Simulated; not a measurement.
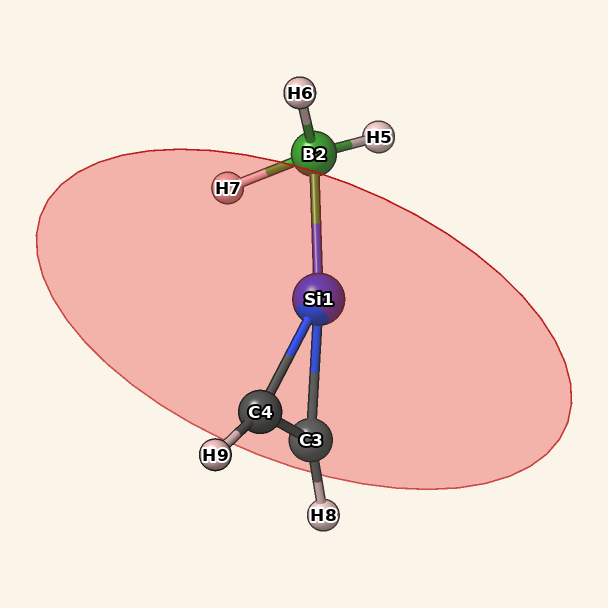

A disc through the centre of mass is drawn in. Atoms fade into the background with distance from the viewer. The geometry was computed by an optimisation with PBE-D4/def2-SVP. No frequency run is at hand to confirm it as a minimum.

Is the plane of the disc a mirror plane of the structure?

No. The point group is Cs, with 1 mirror plane, and this plane isn't one of its mirror planes.

The calculation behind this (9 atoms in its input) took 31 s on 2 threads of Intel Xeon Platinum 8259CL. The host was shared, so the time is rough. The program was a development build.
